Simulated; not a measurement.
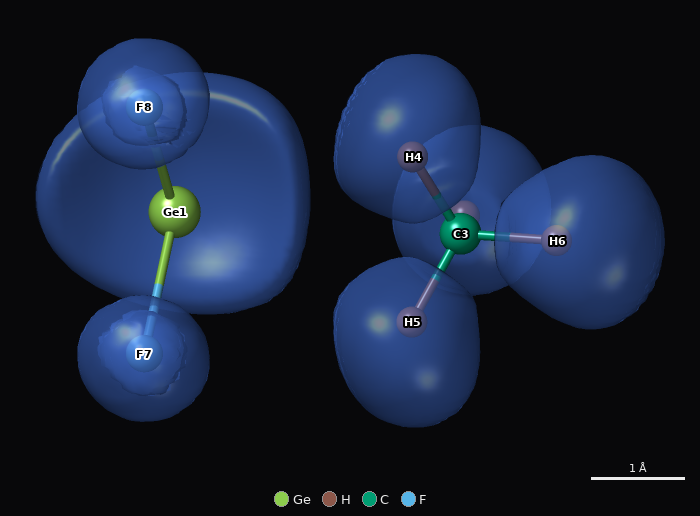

The picture shows: F2Ge···CH4. Isosurface of the ELF at 0.8 (blue), seen at an oblique angle. Only the valence region is drawn (cores and ρ < 0.01 e/Å³ removed).

All numbers below come from RKS PBE/def2-SVPD.

Input

```
crystal:
  periodic: [false, false, false]
  atoms:
    - { symbol: Ge, position_ang: [-0.954655, -0.019555, 0.227658] }
    - { symbol: H, position_ang: [1.424598, 0.035586, 1.604904] }
    - { symbol: C, position_ang: [2.158803, 0.014114, 0.773635] }
    - { symbol: H, position_ang: [2.300661, -1.026503, 0.43191] }
    - { symbol: H, position_ang: [1.828547, 0.648064, -0.070866] }
    - { symbol: H, position_ang: [3.113299, 0.415223, 1.161693] }
    - { symbol: F, position_ang: [-0.6356, 1.320312, -0.924504] }
    - { symbol: F, position_ang: [-0.568053, -1.387241, -0.867031] }
basis:
  gaussian: { orbitals: def2-SVPD }
hamiltonian:
  xc: pbe
relax:
  f_tol: 0.03
  max_steps: 50
output:
  orbitals: {}
```

Command:

```sh
dft run input.yaml --threads 4 --pin off --max-ram 5120MiB --backend cpu --events-out ev --progress --plain --runs-dir out
```

The fields are those of the run's last geometry, not of the input's.

Q: What do the ELF domains correspond to?

A: The ELF exceeds this value in four regions around hydrogen nuclei, one lobe on Ge, pointing away from the bonds (lone pairs) and two regions wrapped around F (the valence shell of each).

Values along some short contacts:
C3···Ge1 (3.36 Å): the ELF dips to about 0.05 between them. Ge–F (1.79 Å): the ELF peaks at about 0.80 in the valence shell of F, 0.5 Å from its nucleus, and is about 0.20 at the midpoint.

The PBE/def2-SVPD relaxation behind this (8 atoms in its input) took 10 s of wall time on 4 threads of Intel Xeon 6975P-C (Granite Rapids), with a peak memory of 0.19 GiB. The host was shared with other jobs. The program was a development build.
